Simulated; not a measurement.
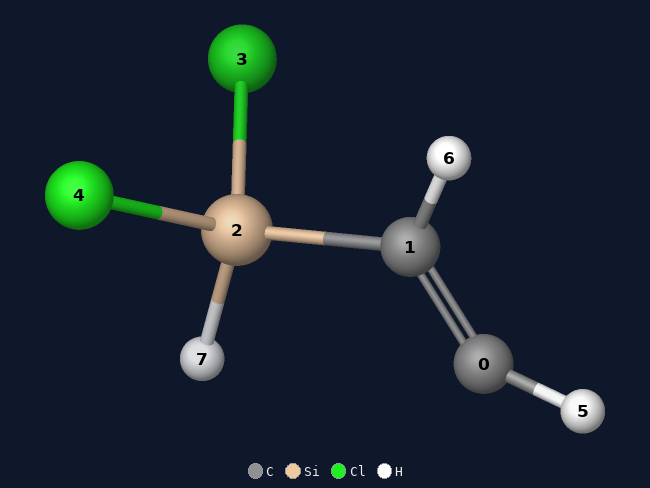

Starting geometry of the run. Atoms are numbered from 0, in the order of the input.

The calculation was set up as follows.

```yaml
crystal:
  periodic: [false, false, false]
  atoms:
    - {symbol: C, position_ang: [-0.467204, 1.549841, 0.659263]}
    - {symbol: C, position_ang: [-0.193615, 0.279140, 0.737886]}
    - {symbol: Si, position_ang: [0.301599, -0.635846, -0.791093]}
    - {symbol: Cl, position_ang: [-1.013128, -2.166627, -1.130880]}
    - {symbol: Cl, position_ang: [2.164150, -1.443534, -0.534591]}
    - {symbol: H, position_ang: [-0.772548, 2.376448, 1.285646]}
    - {symbol: H, position_ang: [-0.249630, -0.262110, 1.689032]}
    - {symbol: H, position_ang: [0.322478, 0.245591, -1.971064]}
basis:
  gaussian: {orbitals: def2-SVP}
magnetization: {spin_polarized: false, initial_magnetization: 1}
hamiltonian: {xc: {name: BLYP}}
md: {timestep: 1 fs, n_steps: 50, ensemble: nvt_nose_hoover, temperature: 500, initial_velocities: maxwell_boltzmann, seed: 89}
```

Command:

```sh
dft run in.yaml --threads 4 --pin off --events-out ev --progress --plain --max-ram 10444MiB
```

Output (its end):

```
mean field -35032.09399668 eV, -1287.4057087719 hartree, gradient 2.4e-5 eV, S^2 0.750000; 1 other end points of the search recorded, 0 dependent functions left out
the calculation of the forces begins
reference -35032.09432445 eV, -1287.4057208173 hartree; 32, 31 occupied and 65, 66 virtual orbitals, 1076 factors
md step    50: t =    50.00 fs  T =   281.8 K  F+E_penalty+E_count = -35032.09399668 eV  E_kin = 0.218563 eV  conserved = -35031.89402070 eV  (39 SCF iters)
Total energy: -35032.09432445 eV, -1287.4057208173 hartree
Atom 0 at    -0.444418     1.742198     0.783539 Å, force    -0.277099    -0.409908     1.085188 eV/Å
Atom 1 at    -0.224556     0.433574     0.764076 Å, force     0.319726     0.251800    -2.073006 eV/Å
Atom 2 at     0.286379    -0.584875    -0.794296 Å, force    -0.104970    -0.132329    -0.283876 eV/Å
Atom 3 at    -1.006551    -2.287904    -1.175836 Å, force     0.414134     1.094867     0.231973 eV/Å
Atom 4 at     2.168382    -1.484412    -0.545334 Å, force    -0.057600     0.149138     0.208852 eV/Å
Atom 5 at    -0.753318     2.409902     1.639148 Å, force     0.256103    -0.128621    -0.788405 eV/Å
Atom 6 at    -0.261790    -0.229306     1.602877 Å, force    -0.215998    -0.532337     1.479714 eV/Å
Atom 7 at     0.456503     0.329702    -1.983211 Å, force    -0.334296    -0.292609     0.139560 eV/Å
Dipole moment:    -0.125969     0.332611     0.279135 e Å
```

Self-consistency was reached.

Cost: the run behind this (8 atoms in its input) took 73 s of wall time on 4 threads of Arm Neoverse V2. The host was shared, and the program was a development build.
